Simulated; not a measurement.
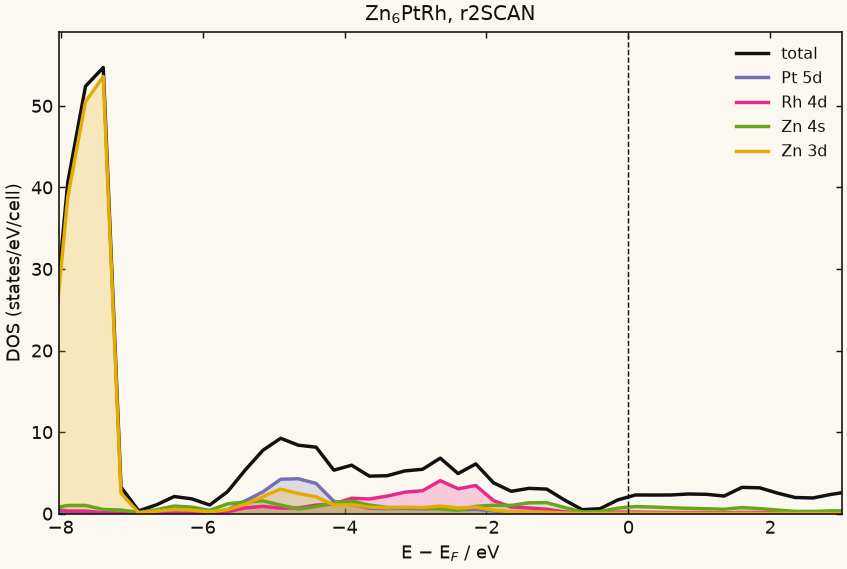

Density of states. Energies are counted from the Fermi level. The partial curves are projected on Löwdin-orthogonalised atomic shells; they sum to less than the total at higher energies, where shells without a projector contribute.

System: Zn6PtRh, space group R-3 (No. 148), 8 atoms in the cell.

```yaml
crystal:
  lattice:
    - [2.69232, 4.66323, 0.00000]
    - [-2.69232, 4.66323, 0.00000]
    - [0.00000, -3.10882, 4.98097]
  atoms:
    - { symbol: Pt, position: [0.00000, 0.00000, 0.00000] }
    - { symbol: Zn, position: [0.23400, 0.64400, 0.74500] }
    - { symbol: Zn, position: [0.86700, 0.23400, 0.74500] }
    - { symbol: Zn, position: [0.64400, 0.86700, 0.74500] }
    - { symbol: Zn, position: [0.76600, 0.35600, 0.25500] }
    - { symbol: Zn, position: [0.13300, 0.76600, 0.25500] }
    - { symbol: Zn, position: [0.35600, 0.13300, 0.25500] }
    - { symbol: Rh, position: [0.50000, 0.50000, 0.50000] }
```

DFT with r2SCAN, PAW plane waves, no spin polarisation, 6×6×6 k mesh, 500 eV cutoff, Methfessel-Paxton smearing of 0.024 eV.

**Metal or insulator, and how many states lie at the Fermi level?**

It is a metal. The density of states at the Fermi level is about 2 per eV and cell (mean within 0.25 eV), or 0.25 per atom.

**Where is the tallest peak in the window, and which states make it?**

The tallest peak in the window is at −7.4 eV; by projected weight it is Zn 3d almost alone.

The structure was built from a prototype or by substitution, so it need not be a known phase. The atoms aren't at rest in this cell (largest force 5.4 eV/Å), so the relaxed material can differ. The cell is at 75 GPa in this functional. Spin-orbit coupling is left out, which matters for Pt.

Run time: the run behind this (8 atoms in its input) took 3.3 min on one thread (processor not recorded). The program was a development build.
